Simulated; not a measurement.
**CH2BrSi: geometry relaxation**

- system: CH2BrSi, multiplicity 2, SMILES [SiH2]=[C]Br
- method: UKS CAM-B3LYP-D4/def2-SVP

Figures and captions count atoms from 1; the log counts them from 0 in places.

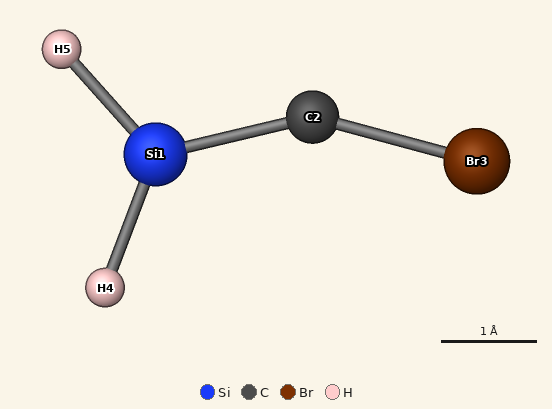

*The starting structure (ball-and-stick view, seen on its broad side; atoms are numbered from 1 in the order of the input).*

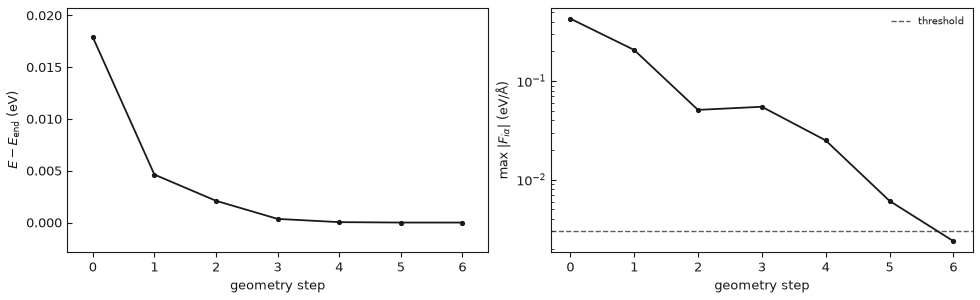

*Progress of the relaxation, step by step (the first geometry is step 0 here and step 1 in the log).*

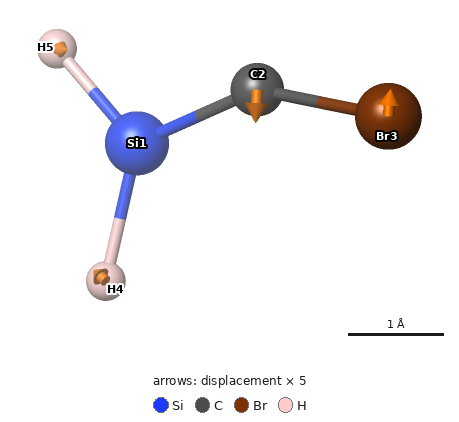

*The starting structure with the displacements as orange arrows, magnified 5 times (ball-and-stick view, seen at a tilt). The two geometries are laid on each other by the best rigid fit.*

The energy falls by 0.018 eV in 6 geometry steps. Largest force component: 0.43 eV/Å at the start, 0.0024 eV/Å at the end. C2 moves most after the best rigid fit: 0.071 Å. Largest moves by element: C 0.071 Å, Br 0.059 Å, H 0.041 Å, Si 0.008 Å. Distances before and after: Si1–C2 1.708 → 1.682 Å, Si1–H4 1.500 → 1.481 Å, Si1–H5 1.492 → 1.476 Å, C2–Br3 1.804 → 1.796 Å. Among the angles that change: Si1–C2–Br3 151.7° → 157.8°. (Atoms are counted from 1 in the order of the input.)

The input and output of the run follow.

### Input
```yaml
crystal:
  periodic: [false, false, false]
  atoms:
    - { symbol: Si, position_ang: [-0.26111, 0.534675, -0.382182] }
    - { symbol: C, position_ang: [0.625932, -0.49464, 0.65292] }
    - { symbol: Br, position_ang: [0.924665, -2.097347, 1.425005] }
    - { symbol: H, position_ang: [-1.461729, 0.10237, -1.170146] }
    - { symbol: H, position_ang: [0.172242, 1.954942, -0.525597] }
magnetization:
  spin_polarized: true
  initial_magnetization: 1
basis:
  gaussian: { orbitals: def2-SVP }
hamiltonian:
  xc: { name: CAM-B3LYP }
  dispersion: d4
output:
  forces: true
relax:
  f_tol: 0.003
  max_steps: 120
```

Launch command:
```bash
dft run input.yaml --threads 1 --pin off --max-ram 2560MiB --backend cpu --events-out ev --progress --plain --runs-dir out
```

### The program's output
```
The last accepted step is kept in [file] (removed where the run ends without a failure and the disk answers)
Engine: dft, aarch64-unknown-linux-gnu
Functional definition: CAM-B3LYP
  parameter alpha = 0.19
  parameter beta = 0.46
  parameter omega = 0.33/bohr
  parameter ac = 0.81
  exchange = (1 - alpha - beta)*b88_x + beta*b88_x_sr(omega) + alpha*exact_x + beta*exact_x_lr(omega)
  correlation = (1 - ac)*vwn5_c + ac*lyp_c
771 factors; integrals over basis functions are off by at most 2.9e-4 eV
254 factors; integrals over basis functions are off by at most 1.5e-6 eV
mean field evaluation 1: about -78978.0050 eV, gradient 2.2e1 eV
mean field evaluation 2: about -78975.1578 eV, gradient 3.1e1 eV
mean field evaluation 4: about -78980.6250 eV, gradient 1.4e0 eV
mean field evaluation 8: about -78980.6544 eV, gradient 1.6e-1 eV
mean field evaluation 16: about -78980.6594 eV, gradient 9.8e-4 eV
mean field -78980.65941217 eV, -2902.4856983834 hartree, gradient 5.7e-5 eV, S^2 0.796410; 4 other end points of the search recorded, 0 dependent functions left out
the calculation of the forces begins
reference -78980.65952168 eV, -2902.4857024079 hartree; 29, 28 occupied and 45, 46 virtual orbitals, 771 factors
relax step   1: F+E_penalty+E_count = -78980.75823232 eV  Δ(F+E_penalty+E_count) = +0.000e0 eV  max|allowed force component| = 4.310e-1 eV/Å  Δτ_max = 0.0000 Å  (63 SCF iters, accepted)
these checks for a lower state are left out or cut short: starts, cluster_reference, orbital_swaps, neighbouring_geometries, increment
771 factors; integrals over basis functions are off by at most 2.9e-4 eV
254 factors; integrals over basis functions are off by at most 1.4e-6 eV
mean field evaluation 32: about -78980.6691 eV, gradient 2.8e-3 eV
mean field -78980.67245169 eV, -2902.4861775769 hartree, gradient 6.3e-5 eV, S^2 0.791666; 0 other end points of the search recorded, 0 dependent functions left out
the calculation of the forces begins
reference -78980.67256093 eV, -2902.4861815915 hartree; 29, 28 occupied and 45, 46 virtual orbitals, 771 factors
relax step   2: F+E_penalty+E_count = -78980.77149862 eV  Δ(F+E_penalty+E_count) = -1.327e-2 eV  max|allowed force component| = 2.073e-1 eV/Å  Δτ_max = 0.0193 Å  (37 SCF iters, accepted)
these checks for a lower state are left out or cut short: starts, cluster_reference, orbital_swaps, neighbouring_geometries, increment
771 factors; integrals over basis functions are off by at most 2.9e-4 eV
254 factors; integrals over basis functions are off by at most 1.4e-6 eV
mean field -78980.67486811 eV, -2902.4862663790 hartree, gradient 6.1e-5 eV, S^2 0.788130; 0 other end points of the search recorded, 0 dependent functions left out
the calculation of the forces begins
reference -78980.67497732 eV, -2902.4862703921 hartree; 29, 28 occupied and 45, 46 virtual orbitals, 771 factors
relax step   3: F+E_penalty+E_count = -78980.77402990 eV  Δ(F+E_penalty+E_count) = -2.531e-3 eV  max|allowed force component| = 5.109e-2 eV/Å  Δτ_max = 0.0096 Å  (40 SCF iters, accepted)
these checks for a lower state are left out or cut short: starts, cluster_reference, orbital_swaps, neighbouring_geometries, increment
771 factors; integrals over basis functions are off by at most 2.6e-4 eV
254 factors; integrals over basis functions are off by at most 1.4e-6 eV
mean field -78980.67689794 eV, -2902.4863409737 hartree, gradient 5.6e-5 eV, S^2 0.786689; 0 other end points of the search recorded, 0 dependent functions left out
the calculation of the forces begins
reference -78980.67700784 eV, -2902.4863450124 hartree; 29, 28 occupied and 45, 46 virtual orbitals, 771 factors
relax step   4: F+E_penalty+E_count = -78980.77577689 eV  Δ(F+E_penalty+E_count) = -1.747e-3 eV  max|allowed force component| = 5.497e-2 eV/Å  Δτ_max = 0.0427 Å  (37 SCF iters, accepted)
these checks for a lower state are left out or cut short: starts, cluster_reference, orbital_swaps, neighbouring_geometries, increment
771 factors; integrals over basis functions are off by at most 2.6e-4 eV
254 factors; integrals over basis functions are off by at most 1.4e-6 eV
mean field -78980.67728072 eV, -2902.4863550406 hartree, gradient 6.8e-5 eV, S^2 0.786166; 0 other end points of the search recorded, 0 dependent functions left out
the calculation of the forces begins
reference -78980.67739089 eV, -2902.4863590893 hartree; 29, 28 occupied and 45, 46 virtual orbitals, 771 factors
relax step   5: F+E_penalty+E_count = -78980.77609180 eV  Δ(F+E_penalty+E_count) = -3.149e-4 eV  max|allowed force component| = 2.505e-2 eV/Å  Δτ_max = 0.0122 Å  (39 SCF iters, accepted)
these checks for a lower state are left out or cut short: starts, cluster_reference, orbital_swaps, neighbouring_geometries, increment
771 factors; integrals over basis functions are off by at most 2.6e-4 eV
254 factors; integrals over basis functions are off by at most 1.4e-6 eV
mean field -78980.67733408 eV, -2902.4863570017 hartree, gradient 2.5e-5 eV, S^2 0.786072; 0 other end points of the search recorded, 0 dependent functions left out
the calculation of the forces begins
reference -78980.67744437 eV, -2902.4863610545 hartree; 29, 28 occupied and 45, 46 virtual orbitals, 771 factors
relax step   6: F+E_penalty+E_count = -78980.77612975 eV  Δ(F+E_penalty+E_count) = -3.795e-5 eV  max|allowed force component| = 6.096e-3 eV/Å  Δτ_max = 0.0057 Å  (36 SCF iters, accepted)
these checks for a lower state are left out or cut short: starts, cluster_reference, orbital_swaps, neighbouring_geometries, increment
771 factors; integrals over basis functions are off by at most 2.6e-4 eV
254 factors; integrals over basis functions are off by at most 1.4e-6 eV
mean field -78980.67734586 eV, -2902.4863574346 hartree, gradient 3.2e-5 eV, S^2 0.785969; 0 other end points of the search recorded, 0 dependent functions left out
the calculation of the forces begins
reference -78980.67745618 eV, -2902.4863614887 hartree; 29, 28 occupied and 45, 46 virtual orbitals, 771 factors
relax step   7: F+E_penalty+E_count = -78980.77613213 eV  Δ(F+E_penalty+E_count) = -2.382e-6 eV  max|allowed force component| = 2.381e-3 eV/Å  Δτ_max = 0.0012 Å  (34 SCF iters, accepted)
771 factors; integrals over basis functions are off by at most 2.6e-4 eV
254 factors; integrals over basis functions are off by at most 1.4e-6 eV
mean field evaluation 64: about -78975.1957 eV, gradient 3.1e1 eV
mean field -78980.67734586 eV, -2902.4863574346 hartree, gradient 3.2e-5 eV, S^2 0.785969; 5 other end points of the search recorded, 0 dependent functions left out
the calculation of the forces begins
reference -78980.67745618 eV, -2902.4863614887 hartree; 29, 28 occupied and 45, 46 virtual orbitals, 771 factors
Total energy: -78980.77624245 eV, -2902.4899918170 hartree
Atom 0 at    -0.264923     0.528071    -0.383570 Å, force    -0.000482     0.002381    -0.001663 eV/Å
Atom 1 at     0.571460    -0.528933     0.622214 Å, force    -0.000643     0.000042    -0.000667 eV/Å
Atom 2 at     0.969689    -2.071367     1.451323 Å, force     0.000059    -0.000216     0.000302 eV/Å
Atom 3 at    -1.454211     0.142527    -1.177622 Å, force     0.000739    -0.001163     0.001149 eV/Å
Atom 4 at     0.177985     1.929702    -0.512344 Å, force     0.000327    -0.001044     0.000879 eV/Å
Dipole moment:    -0.147421     0.085616    -0.143319 e Å
```

### Trajectory as extended XYZ (Å, eV, eV/Å), 7 frames, from step=1 to step=7
```
5
Properties=species:S:1:pos:R:3:forces:R:3 step=1 energy=-78980.75823
Si   -0.2611    0.5347   -0.3822    0.2462  -0.2054   0.2581
C     0.6259   -0.4946    0.6529   -0.4084   0.3379  -0.4310
Br    0.9247   -2.0973    1.4250   -0.0035   0.0762  -0.0279
H    -1.4617    0.1024   -1.1701    0.2846   0.0993   0.1884
H     0.1722    1.9549   -0.5256   -0.1190  -0.3079   0.0124
5
Properties=species:S:1:pos:R:3:forces:R:3 step=2 energy=-78980.77150
Si   -0.2578    0.5344   -0.3800    0.1694  -0.1310   0.1747
C     0.6194   -0.4917    0.6465   -0.2073   0.1293  -0.2037
Br    0.9202   -2.0913    1.4198    0.0113   0.0428  -0.0059
H    -1.4463    0.1056   -1.1591    0.0569   0.0191   0.0381
H     0.1645    1.9431   -0.5272   -0.0304  -0.0602  -0.0032
5
Properties=species:S:1:pos:R:3:forces:R:3 step=3 energy=-78980.77403
Si   -0.2552    0.5333   -0.3778    0.0295   0.0121   0.0184
C     0.6115   -0.4927    0.6411   -0.0341  -0.0511  -0.0094
Br    0.9212   -2.0869    1.4189    0.0184   0.0256   0.0058
H    -1.4405    0.1072   -1.1551   -0.0126   0.0004  -0.0098
H     0.1630    1.9391   -0.5272   -0.0011   0.0129  -0.0049
5
Properties=species:S:1:pos:R:3:forces:R:3 step=4 energy=-78980.77578
Si   -0.2597    0.5318   -0.3811    0.0120  -0.0550   0.0283
C     0.5821   -0.5206    0.6277   -0.0105   0.0306  -0.0186
Br    0.9546   -2.0781    1.4420    0.0056  -0.0020   0.0050
H    -1.4465    0.1326   -1.1681   -0.0343  -0.0085  -0.0239
H     0.1694    1.9343   -0.5204    0.0272   0.0349   0.0092
5
Properties=species:S:1:pos:R:3:forces:R:3 step=5 energy=-78980.77609
Si   -0.2633    0.5294   -0.3830   -0.0023  -0.0006  -0.0016
C     0.5754   -0.5252    0.6240    0.0081  -0.0240   0.0142
Br    0.9644   -2.0743    1.4482   -0.0048   0.0251  -0.0121
H    -1.4521    0.1383   -1.1745   -0.0036   0.0009  -0.0031
H     0.1757    1.9318   -0.5148    0.0026  -0.0013   0.0025
5
Properties=species:S:1:pos:R:3:forces:R:3 step=6 energy=-78980.77613
Si   -0.2649    0.5282   -0.3839    0.0061  -0.0032   0.0059
C     0.5723   -0.5281    0.6223   -0.0044   0.0042  -0.0045
Br    0.9686   -2.0714    1.4507    0.0012  -0.0031   0.0017
H    -1.4541    0.1415   -1.1771   -0.0018   0.0000  -0.0015
H     0.1781    1.9297   -0.5121   -0.0011   0.0021  -0.0017
5
Properties=species:S:1:pos:R:3:forces:R:3 step=7 energy=-78980.77613
Si   -0.2649    0.5281   -0.3836   -0.0005   0.0024  -0.0017
C     0.5715   -0.5289    0.6222   -0.0006   0.0000  -0.0007
Br    0.9697   -2.0714    1.4513    0.0001  -0.0002   0.0003
H    -1.4542    0.1425   -1.1776    0.0007  -0.0012   0.0011
H     0.1780    1.9297   -0.5123    0.0003  -0.0010   0.0009
```

### Key numbers

| quantity | value |
| --- | --- |
| outcome | converged |
| total energy | −78980.7762 eV |
| mean-field energy | −78980.6775 eV |
| ⟨S²⟩ | 0.786 |
| largest force (length of the vector) at the end | 0.003 eV/Å |
| hardware | 1 thread of Arm Neoverse N1, 16 GiB of memory available, shared host |
| wall time | 67 s |
| peak memory | 0.23 GiB |
